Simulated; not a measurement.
# AlTl3: a trial structure relaxed, part 2 of 3

Where does AlTl3 go from the start given, Ni3Sn (D0_19) type (P6_3/mmc, No. 194)?

DFT PBE, scalar-relativistic, plane waves, PAW. The steps go on from the part before.

**3. Full relaxation**

The input, input.yaml:

```yaml
crystal:
  lattice:
    - [6.6836683943, 0.0, 0.0]
    - [-3.3418341971, 5.7882266199, 0.0]
    - [0.0, 0.0, 5.3646751251]
  atoms:
    - { symbol: Al, position: [0.3333333333, 0.6666666667, 0.25] }
    - { symbol: Al, position: [0.6666666667, 0.3333333333, 0.75] }
    - { symbol: Tl, position: [0.833, 0.666, 0.25] }
    - { symbol: Tl, position: [0.167, 0.833, 0.75] }
    - { symbol: Tl, position: [0.334, 0.167, 0.25] }
    - { symbol: Tl, position: [0.167, 0.334, 0.75] }
    - { symbol: Tl, position: [0.833, 0.167, 0.25] }
    - { symbol: Tl, position: [0.666, 0.833, 0.75] }
basis:
  ecutwfc: 420
kpoints:
  mp_grid: { grid: [6, 6, 8] }
hamiltonian:
  xc: pbe
scf:
  occupations: { method: gaussian, width: 0.1 }
output:
  forces: true
  stress: true
  eigenvalues: true
relax:
  adjacent_minimum: "off"
  f_tol: 0.01
  max_steps: 80
  cell: { stress_tol: 0.05 }
```

Command:

```console
$ dft run input.yaml --threads 1 --pin off --max-ram 2560MiB --backend cpu --events-out ev --progress --plain --runs-dir out
```

What it wrote:

```text
Warning: RAYON_NUM_THREADS=1 ignored (pool sized by the plan → 1); use --threads N
Engine: dft, aarch64-unknown-linux-gnu
Pseudopotentials: kind: paw
Pseudopotential: Al, paw, valence charge 3, recommended cutoff 420 eV (normal), Al.paw
Pseudopotential: Tl, paw, valence charge 13, recommended cutoff 420 eV (normal), Tl.paw
Functional definition: PBE
  parameter kappa = 0.804
  parameter beta = 0.06672455060314922
  exchange = pbe_x(kappa = kappa, mu = beta*pi^2/3)
  correlation = pbe_c(beta = beta)
Crystal: 8 atoms, lattice volume = 207.541 Å³
Basis set: ecut = 420 eV, 4037 PW (Γ), exchange–correlation on 90×90×72 points (8 copies of the dense FFT grid, shifted against one another)
Bands: 51, of which v1, the nominal top of the filled ones, is band 42 counted from 1 (41 counted from 0)
Symmetry: 24 space group operations
Space group: P63/mmc (ITA 194), of the structure as read, at distance tolerance 5.9e-5 Å
k-points: 35 of 288
Non-local potential: Al, projectors of the file, l = 0: 2, l = 1: 2, l = 2: 1
Non-local potential: Tl, projectors of the file, l = 0: 2, l = 1: 2, l = 2: 2, l = 3: 1
PAW form: soft (Blöchl's): semilocal exchange-correlation on the pseudo side does not see the compensation charge
PAW one-centre angular grid: Al, 110 points (default); XC on 64 Gauss nodes
PAW one-centre angular grid: Tl, 590 points (default); XC on 64 Gauss nodes
Initial density: superposition of atomic densities (neutral atoms: chi_scale 0, normalization atom), corrected by the library's trained network
Initial wavefunctions: pseudopotential atomic-orbital guess
Functional: x = pbe(κ = 0.804, μ = 0.2195149727645171), c = pbe(β = 0.06672455060314922)
SCF iter   1: F=—  HF=-69738.143422 eV  |F-HF|=—  |Δ(HF+E_count)|=         —  Δρ=1.15e-3  dr2=4.91e-3  ethr=1.77e-3  ⟨swp⟩=6.3  Hψ=7117  notcnv=0
preconditioner: auto → Kerker (q_TF=auto, 2.347 Å⁻¹)  [metal: Δε(μ)=0.014 eV  Ē_g=11.702 eV  σ=0.100 eV  W_gap=0.08  n_scr=46 (ndim 8)  ℏωp=23.6 eV  f_vac=0.000  D(μ)=3.38/eV (n_scr^D=20)]
SCF iter   2: F=—  HF=-69738.142248 eV  |F-HF|=—  |Δ(HF+E_count)|=   1.17e-3  Δρ=7.72e-4  dr2=2.30e-3  ethr=5.85e-6  ⟨swp⟩=2.1  Hψ=2625  notcnv=0
SCF iter   3: F=—  HF=-69738.142065 eV  |F-HF|=—  |Δ(HF+E_count)|=   1.83e-4  Δρ=1.22e-4  dr2=5.30e-5  ethr=2.74e-6  ⟨swp⟩=2.0  Hψ=2117  notcnv=0
SCF iter   4: F=—  HF=-69738.142012 eV  |F-HF|=—  |Δ(HF+E_count)|=   5.35e-5  Δρ=3.78e-5  dr2=6.18e-6  ethr=6.31e-8  ⟨swp⟩=2.7  Hψ=3190  notcnv=0
SCF iter   5: F=—  HF=-69738.142011 eV  |F-HF|=—  |Δ(HF+E_count)|=   4.69e-7  Δρ=1.22e-5  dr2=8.62e-7  ethr=7.35e-9  ⟨swp⟩=2.9  Hψ=3238  notcnv=0
SCF iter   6: F=-69738.142011 eV  HF=-69738.142011 eV  |F-HF|=5.74e-8  |Δ(HF+E_count)|=   4.59e-8  Δρ=4.03e-6  dr2=9.56e-8  ethr=1.19e-10  ⟨swp⟩=7.3  Hψ=7796  notcnv=0
SCF 1 converged in 6 iterations: F = -69738.142011 eV  dr2 = 9.56e-8
relax step   1: F+E_penalty+E_count = -69738.14201103 eV  Δ(F+E_penalty+E_count) = +0.000e0 eV  max|allowed force component| = 3.274e-1 eV/Å  Δτ_max = 0.0000 Å  P = +3.393 GPa  Ω = 207.541 Å³  (6 SCF iters, dr2 threshold 1.00e-7 eV, accepted)
Crystal: 8 atoms, lattice volume = 227.073 Å³
Basis set: ecut = 420 eV, 4447 PW (Γ), exchange–correlation on 90×90×72 points (8 copies of the dense FFT grid, shifted against one another)
Initial density: handed on by an earlier stage of this run
Initial wavefunctions: those handed on with the density
iter 1 solved again at ethr=1.99e-5 eV; its pass at ethr=3.10e-3 eV (dr2=1.67e-2 eV) is discarded
SCF iter   1: F=—  HF=-69738.359447 eV  |F-HF|=—  |Δ(HF+E_count)|=         —  Δρ=2.72e-3  dr2=1.71e-2  ethr=1.99e-5  ⟨swp⟩=1.9  Hψ=9694  notcnv=0
preconditioner: auto → Kerker (q_TF=auto, 2.312 Å⁻¹)  [metal: Δε(μ)=0.021 eV  Ē_g=11.488 eV  σ=0.100 eV  W_gap=0.12  n_scr=46 (ndim 8)  ℏωp=22.6 eV  f_vac=0.000  D(μ)=2.59/eV (n_scr^D=8)]
SCF iter   2: F=—  HF=-69738.355360 eV  |F-HF|=—  |Δ(HF+E_count)|=   4.09e-3  Δρ=1.54e-3  dr2=5.27e-3  ethr=1.99e-5  ⟨swp⟩=2.0  Hψ=3245  notcnv=0
SCF iter   3: F=—  HF=-69738.354378 eV  |F-HF|=—  |Δ(HF+E_count)|=   9.82e-4  Δρ=3.57e-4  dr2=3.76e-4  ethr=6.27e-6  ⟨swp⟩=2.7  Hψ=3255  notcnv=0
SCF iter   4: F=—  HF=-69738.354301 eV  |F-HF|=—  |Δ(HF+E_count)|=   7.67e-5  Δρ=6.86e-5  dr2=4.04e-5  ethr=4.48e-7  ⟨swp⟩=2.0  Hψ=3267  notcnv=0
SCF iter   5: F=—  HF=-69738.354299 eV  |F-HF|=—  |Δ(HF+E_count)|=   1.70e-6  Δρ=1.97e-5  dr2=2.89e-6  ethr=4.81e-8  ⟨swp⟩=2.0  Hψ=2140  notcnv=0
SCF iter   6: F=-69738.354299 eV  HF=-69738.354299 eV  |F-HF|=1.72e-8  |Δ(HF+E_count)|=   6.55e-8  Δρ=7.80e-6  dr2=2.14e-7  ethr=9.52e-10  ⟨swp⟩=6.2  Hψ=6659  notcnv=0
SCF 2 converged in 6 iterations: F = -69738.354299 eV  dr2 = 2.14e-7
relax step   2: F+E_penalty+E_count = -69738.35429912 eV  Δ(F+E_penalty+E_count) = -2.123e-1 eV  max|allowed force component| = 1.075e-1 eV/Å  Δτ_max = 0.0676 Å  P = -0.066 GPa  Ω = 227.073 Å³  energy of the carried Pulay correction = -5.272e-3 eV  (6 SCF iters, dr2 threshold 8.00e-7 eV, accepted)
Crystal: 8 atoms, lattice volume = 226.693 Å³
Basis set: ecut = 420 eV, 4435 PW (Γ), exchange–correlation on 90×90×72 points (8 copies of the dense FFT grid, shifted against one another)
iter 1 solved again at ethr=4.35e-7 eV; its pass at ethr=3.10e-3 eV (dr2=3.65e-4 eV) is discarded
SCF iter   1: F=—  HF=-69738.361996 eV  |F-HF|=—  |Δ(HF+E_count)|=         —  Δρ=4.26e-4  dr2=2.61e-4  ethr=4.35e-7  ⟨swp⟩=3.5  Hψ=9229  notcnv=0
preconditioner: auto → Kerker (q_TF=auto, 2.312 Å⁻¹)  [metal: Δε(μ)=0.022 eV  Ē_g=11.439 eV  σ=0.100 eV  W_gap=0.13  n_scr=46 (ndim 8)  ℏωp=22.6 eV  f_vac=0.000  D(μ)=3.19/eV (n_scr^D=20)]
SCF iter   2: F=—  HF=-69738.361938 eV  |F-HF|=—  |Δ(HF+E_count)|=   5.82e-5  Δρ=2.29e-4  dr2=9.91e-5  ethr=3.11e-7  ⟨swp⟩=1.0  Hψ=1785  notcnv=0
SCF iter   3: F=—  HF=-69738.361931 eV  |F-HF|=—  |Δ(HF+E_count)|=   6.86e-6  Δρ=4.35e-5  dr2=1.09e-5  ethr=1.18e-7  ⟨swp⟩=1.9  Hψ=3093  notcnv=0
SCF iter   4: F=—  HF=-69738.361930 eV  |F-HF|=—  |Δ(HF+E_count)|=   1.03e-6  Δρ=1.13e-5  dr2=8.82e-7  ethr=1.29e-8  ⟨swp⟩=2.1  Hψ=2109  notcnv=0
SCF iter   5: F=-69738.361930 eV  HF=-69738.361930 eV  |F-HF|=1.21e-8  |Δ(HF+E_count)|=   1.18e-7  Δρ=3.56e-6  dr2=3.78e-8  ethr=8.59e-10  ⟨swp⟩=5.6  Hψ=6053  notcnv=0
SCF 3 converged in 5 iterations: F = -69738.361930 eV  dr2 = 3.78e-8
relax step   3: F+E_penalty+E_count = -69738.36192968 eV  Δ(F+E_penalty+E_count) = -7.631e-3 eV  max|allowed force component| = 4.969e-3 eV/Å  Δτ_max = 0.0164 Å  P = -0.043 GPa  Ω = 226.693 Å³  energy of the carried Pulay correction = -5.174e-3 eV  (5 SCF iters, dr2 threshold 7.22e-7 eV, accepted)
[... from here on, the SCF cycles and remarks between the steps are left out ...]
relax step   4: F+E_penalty+E_count = -69738.36262719 eV  Δ(F+E_penalty+E_count) = -6.975e-4 eV  max|allowed force component| = 5.343e-3 eV/Å  Δτ_max = 0.0011 Å  P = +0.003 GPa  Ω = 226.391 Å³  energy of the carried Pulay correction = -5.096e-3 eV  (4 SCF iters, dr2 threshold 8.11e-8 eV, accepted)
relax step   5: F+E_penalty+E_count = -69738.36642364 eV  Δ(F+E_penalty+E_count) = -3.796e-3 eV  max|allowed force component| = 1.901e-2 eV/Å  Δτ_max = 0.0003 Å  P = +0.094 GPa  Ω = 225.930 Å³  energy of the carried Pulay correction = -4.977e-3 eV  (5 SCF iters, dr2 threshold 3.25e-8 eV, accepted)
relax step   6: F+E_penalty+E_count = -69738.38192923 eV  Δ(F+E_penalty+E_count) = -1.551e-2 eV  max|allowed force component| = 4.608e-2 eV/Å  Δτ_max = 0.0011 Å  P = +0.274 GPa  Ω = 225.151 Å³  energy of the carried Pulay correction = -4.774e-3 eV  (5 SCF iters, dr2 threshold 1.44e-7 eV, accepted)
relax step   7: F+E_penalty+E_count = -69738.32668629 eV  Δ(F+E_penalty+E_count) = +5.524e-2 eV  max|allowed force component| = 9.042e-2 eV/Å  Δτ_max = 0.0111 Å  P = +0.629 GPa  Ω = 225.446 Å³  energy of the carried Pulay correction = -4.851e-3 eV  (5 SCF iters, dr2 threshold 3.73e-7 eV, rejected (line search))
relax step   8: F+E_penalty+E_count = -69738.38702204 eV  Δ(F+E_penalty+E_count) = -5.093e-3 eV  max|allowed force component| = 3.086e-2 eV/Å  Δτ_max = 0.0075 Å  P = +0.118 GPa  Ω = 226.861 Å³  energy of the carried Pulay correction = -5.217e-3 eV  (8 SCF iters, accepted)
relax step   9: F+E_penalty+E_count = -69738.38725293 eV  Δ(F+E_penalty+E_count) = -2.309e-4 eV  max|allowed force component| = 2.920e-2 eV/Å  Δτ_max = 0.0125 Å  P = +0.056 GPa  Ω = 227.512 Å³  energy of the carried Pulay correction = -5.385e-3 eV  (5 SCF iters, dr2 threshold 9.37e-8 eV, accepted)
relax step  10: F+E_penalty+E_count = -69738.38777492 eV  Δ(F+E_penalty+E_count) = -5.220e-4 eV  max|allowed force component| = 1.558e-3 eV/Å  Δτ_max = 0.0055 Å  P = +0.009 GPa  Ω = 227.762 Å³  energy of the carried Pulay correction = -5.450e-3 eV  (5 SCF iters, dr2 threshold 5.33e-8 eV, accepted)
Basis set: ecut = 420 eV, 4415 PW (Γ), exchange–correlation on 96×96×72 points (8 copies of the dense FFT grid, shifted against one another)
Initial wavefunctions: pseudopotential atomic-orbital guess (no wavefunctions were taken with the density)
iter 1 solved again at ethr=1.99e-8 eV; its pass at ethr=3.10e-3 eV (dr2=1.67e-5 eV) is discarded
SCF iter   1: F=—  HF=-69738.392901 eV  |F-HF|=—  |Δ(HF+E_count)|=         —  Δρ=1.46e-4  dr2=8.72e-6  ethr=1.99e-8  ⟨swp⟩=3.2  Hψ=12275  notcnv=0
preconditioner: auto → Kerker (q_TF=auto, 2.310 Å⁻¹)  [metal: Δε(μ)=0.019 eV  Ē_g=11.432 eV  σ=0.100 eV  W_gap=0.11  n_scr=44 (ndim 8)  ℏωp=22.6 eV  f_vac=0.000  D(μ)=2.99/eV (n_scr^D=8)]
SCF iter   2: F=—  HF=-69738.392941 eV  |F-HF|=—  |Δ(HF+E_count)|=   4.00e-5  Δρ=7.40e-5  dr2=1.73e-6  ethr=1.04e-8  ⟨swp⟩=2.2  Hψ=3042  notcnv=0
SCF iter   3: F=—  HF=-69738.393091 eV  |F-HF|=—  |Δ(HF+E_count)|=   1.50e-4  Δρ=1.29e-5  dr2=8.34e-8  ethr=2.06e-9  ⟨swp⟩=2.0  Hψ=3264  notcnv=0
SCF iter   4: F=—  HF=-69738.393091 eV  |F-HF|=—  |Δ(HF+E_count)|=   3.48e-7  Δρ=5.18e-7  dr2=7.98e-10  ethr=9.93e-11  ⟨swp⟩=2.4  Hψ=3266  notcnv=0
SCF iter   5: F=—  HF=-69738.393091 eV  |F-HF|=—  |Δ(HF+E_count)|=  3.64e-10  Δρ=2.12e-7  dr2=1.35e-10  ethr=1.00e-12  ⟨swp⟩=5.1  Hψ=6864  notcnv=0
SCF iter   6: F=-69738.393091 eV  HF=-69738.393091 eV  |F-HF|=1.46e-11  |Δ(HF+E_count)|=  5.82e-11  Δρ=5.84e-8  dr2=1.88e-11  ethr=1.00e-12  ⟨swp⟩=4.0  Hψ=5257  notcnv=0
SCF 11 converged in 6 iterations: F = -69738.393091 eV  dr2 = 1.88e-11
relax step  11: F+E_penalty+E_count = -69738.39309092 eV  Δ(F+E_penalty+E_count) = -5.316e-3 eV  max|allowed force component| = 1.344e-3 eV/Å  Δτ_max = 0.0000 Å  P = +0.004 GPa  Ω = 227.762 Å³  stress off target by 1.63e-2 GPa  SCF on the basis re-selected at this cell (its energy is not comparable with the rows above)  (6 SCF iters)
basis re-selected at this cell: Δ(F+E_penalty+E_count) = -5.316e-3 eV, ΔP = -0.005 GPa vs the last step (what re-selecting the basis moved, of the pressure what is left beyond the Pulay correction that the steps carried, after the strain that the cell walked since its last selection, with what the two solves' SCF thresholds leave and, on support functions, any second-order correction that the steps lacked; it is no measure of the basis error at this ecutwfc). The dense FFT grid was sized anew with the basis: this SCF ran on 48×48×36 points, the steps before it on 45×45×36, so part of this shift can come from that change (see relax.cell in the input reference). This SCF's stress stands 1.63e-2 GPa from its target on what of the cell is left free (relax.cell.stress_tol is 5.00e-2 GPa) and its largest allowed force component is 1.34e-3 eV/Å (relax.f_tol is 1.00e-2 eV/Å): within both
SCF converged after 6 iterations
Free energy (F): -69738.393091 eV
Harris-Foulkes:  -69738.393091 eV  (|F-HF|=1.46e-11)
Internal energy: -69738.378142 eV  (E = F + TS)
E sigma→0 (E₀):  -69738.385616 eV
Entropy (-TS):   -0.014949 eV (-1.869 meV/atom)
Fermi energy:    8.675713 eV
--- Per-component energies (eV) ---
  E_band       = -51.362830
  E_kinetic    = 2037.864846
  E_local      = -6121.410657  (includes V_loc(G=0)·N_el)
  E_nonlocal   = 1924.663442
  E_hartree    = 2327.825032
  E_xc         = -1459.192644
  E_vxc        = -904.585661  (∫ρ·V_xc dr)
  E_paw        = -61919.141284  (= ΣΔE_a)
  E_vpaw       = -1643.544938  (= ΣTr[D̂ρ^β])
  E_aug_tail   = 0.000200  (compensation charges beyond the density's cutoff)
  E_ewald      = -6528.987076
  E_smearing   = -0.014949  (= −TS)
  E_closure    = 0.000000  (closes the sum)
  Σ components = -69738.393091   (vs F -69738.393091, Δ=0.00e0)
--- Forces (eV/Å), atoms counted from 1 ---
  atom   1  Al    -0.00000000    -0.00000000     0.00000000
  atom   2  Al     0.00000000     0.00000000    -0.00000000
  atom   3  Tl     0.00000000     0.00134419    -0.00000000
  atom   4  Tl    -0.00116411     0.00067210     0.00000000
  atom   5  Tl    -0.00116411    -0.00067210    -0.00000000
  atom   6  Tl    -0.00000000    -0.00134419     0.00000000
  atom   7  Tl     0.00116411    -0.00067210    -0.00000000
  atom   8  Tl     0.00116411     0.00067210     0.00000000
  max |Σ_I F_I| component: 7.81e-18 eV/Å
--- Stress (GPa, compression-positive) ---
       -0.002731       0.000000       0.000000
        0.000000      -0.002731      -0.000000
        0.000000      -0.000000       0.016298
  P = ⅓ Tr σ = 0.0036 GPa (0.036 kbar)
--- Band table (eV; the first three rows and the last of 35) ---
  k-point 0: bands = ["-3.0701", "-3.0509", "-3.0391", "-3.0391", "-2.9664", "-2.9247", "-2.9073", "-2.9012", "-2.9012", "-2.8752", "-2.8752", "-2.8094", "-2.8094", "-2.6608", "-2.6494", "-2.6494", "-2.6392", "-2.6088", "-2.6088", "-2.5759", "-2.5759", "-2.5365", "-2.5365", "-2.4457", "-2.4457", "-2.4263", "-2.4238", "-2.4238", "-2.3559", "-2.2984", "-0.9243", "2.7305", "2.7305", "3.0104", "3.7839", "3.7839", "4.9286", "5.2059", "6.1164", "8.4560", "8.4560", "8.8139", "9.5320", "9.5461", "9.5461", "10.0023", "10.0577", "10.0577", "11.8123", "11.8123", "11.8173"]
  k-point 1: bands = ["-3.0655", "-3.0635", "-3.0304", "-3.0304", "-2.9508", "-2.9148", "-2.9148", "-2.9043", "-2.8872", "-2.8758", "-2.8758", "-2.8180", "-2.8180", "-2.7271", "-2.6258", "-2.6258", "-2.6089", "-2.6089", "-2.5990", "-2.5807", "-2.5807", "-2.5321", "-2.5321", "-2.4893", "-2.4893", "-2.4318", "-2.3882", "-2.3882", "-2.3570", "-2.3163", "-0.8350", "2.8080", "2.8080", "2.8463", "3.8512", "3.8512", "4.5342", "5.0392", "7.2024", "7.7309", "7.7309", "7.8951", "8.9411", "8.9411", "9.4735", "10.5732", "10.9568", "10.9568", "11.8363", "11.8363", "12.4332"]
  k-point 2: bands = ["-3.0732", "-3.0462", "-3.0067", "-3.0067", "-2.9501", "-2.9336", "-2.9336", "-2.8827", "-2.8827", "-2.8456", "-2.8404", "-2.8404", "-2.8197", "-2.8170", "-2.6180", "-2.6180", "-2.6128", "-2.6128", "-2.5841", "-2.5651", "-2.5651", "-2.5273", "-2.5273", "-2.5103", "-2.5103", "-2.4621", "-2.3648", "-2.3648", "-2.3603", "-2.3515", "-0.5636", "2.2007", "3.0371", "3.0371", "4.0095", "4.0095", "4.2805", "5.3567", "6.7831", "6.7831", "6.8460", "7.9352", "7.9352", "8.4534", "8.9141", "11.9770", "12.1393", "12.1393", "12.4268", "12.4268", "12.8053"]
  k-point 34: bands = ["-2.9786", "-2.9786", "-2.9372", "-2.9372", "-2.8579", "-2.8579", "-2.8542", "-2.8542", "-2.7861", "-2.7861", "-2.7763", "-2.7763", "-2.7314", "-2.7314", "-2.6877", "-2.6877", "-2.6854", "-2.6854", "-2.6179", "-2.6179", "-2.6108", "-2.6108", "-2.5966", "-2.5966", "-2.5510", "-2.5510", "-2.4731", "-2.4731", "-2.4041", "-2.4041", "1.6066", "1.6066", "1.9691", "1.9691", "2.5783", "2.5783", "5.1304", "5.1304", "7.5071", "7.5071", "8.6803", "8.6803", "10.2195", "10.2195", "10.3336", "10.3336", "11.0049", "11.0049", "12.1655", "12.1655", "12.5621"]
--- Relaxed structure (10 steps of the walk, 9 accepted, 1 SCFs on fresh bases) ---
  F+E_penalty+E_count = -69738.39309092 eV   max|allowed force component| = 1.344e-3 eV/Å   (the final SCF, on the basis selected at the relaxed cell)
  cell:  # Å, volume = 227.7620 Å³
    - [7.0521875293179015, -3.045939547714292e-11, -1.9839024056096633e-33]
    - [-3.5260937646325727, 6.107373552656348, 1.996143279879532e-33]
    - [-4.580841562928408e-34, 4.653553333768543e-34, 5.288139564348073]
  atoms:
    - { symbol: Al, position: [0.3333333333333333, 0.6666666666666667, 0.24999999999999992] }
    - { symbol: Al, position: [0.6666666666666667, 0.33333333333333337, 0.7499999999999998] }
    - { symbol: Tl, position: [0.827298244928083, 0.654596489856166, 0.24999999999999992] }
    - { symbol: Tl, position: [0.17270175507191696, 0.8272982449280829, 0.7499999999999998] }
    - { symbol: Tl, position: [0.3454035101438339, 0.17270175507191698, 0.24999999999999992] }
    - { symbol: Tl, position: [0.17270175507191696, 0.3454035101438339, 0.7499999999999998] }
    - { symbol: Tl, position: [0.8272982449280832, 0.17270175507191698, 0.24999999999999992] }
    - { symbol: Tl, position: [0.654596489856166, 0.8272982449280828, 0.7499999999999998] }
```

It took 4.3 min on 1 thread of Arm Neoverse V1, shared host; peak memory 0.62 GiB.

Relaxation path:

| step | energy from step 1 (eV/cell) | largest force component (eV/Å) | pressure (GPa) | volume (Å³) |
| --- | --- | --- | --- | --- |
| 1 | 0.0000 | 0.3274 | 3.39 | 207.54 |
| 2 | -0.2123 | 0.1075 | -0.07 | 227.07 |
| 3 | -0.2199 | 0.0050 | -0.04 | 226.69 |
| 4 | -0.2206 | 0.0053 | 0.00 | 226.39 |
| 5 | -0.2244 | 0.0190 | 0.09 | 225.93 |
| 6 | -0.2399 | 0.0461 | 0.27 | 225.15 |
| 7 | -0.1847 | 0.0904 | 0.63 | 225.45 |
| 8 | -0.2450 | 0.0309 | 0.12 | 226.86 |
| 9 | -0.2452 | 0.0292 | 0.06 | 227.51 |
| 10 | -0.2458 | 0.0016 | 0.01 | 227.76 |
| 11 | -0.2511 | 0.0013 | 0.00 | 227.76 |

Step 1 is the start. Step 11 repeats the geometry before it on a plane-wave basis chosen anew for that cell, so its energy need not be comparable with the rows above. Step 7 was tried and not accepted.

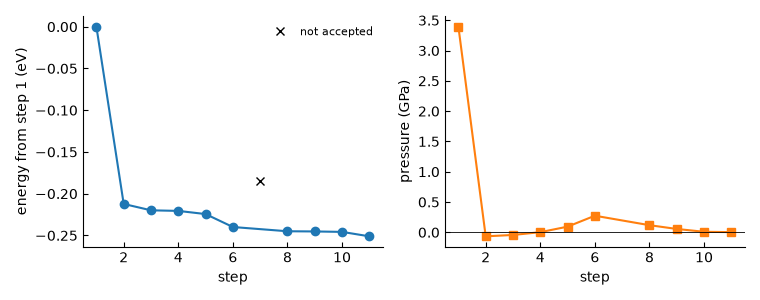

Energy and pressure along the relaxation.

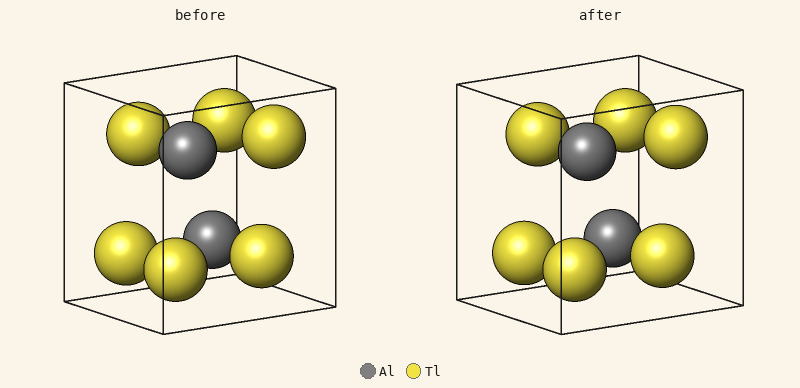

Before and after, at one scale.

|  | before | after | change |
| --- | --- | --- | --- |
| a (Å) | 6.684 | 7.052 | +5.5 % |
| b (Å) | 6.684 | 7.052 | +5.5 % |
| c (Å) | 5.365 | 5.288 | -1.4 % |
| volume (Å³/atom) | 25.94 | 28.47 | +9.7 % |
| shortest distance (Å) | 3.302 | 3.293 | -0.3 % |
| space group (0.01 Å) | P6_3/mmc | P6_3/mmc | same |

The run keeps the 24 symmetry operations of the start, so it could not have lowered the symmetry.

(Part 2 of 3 ends here.)
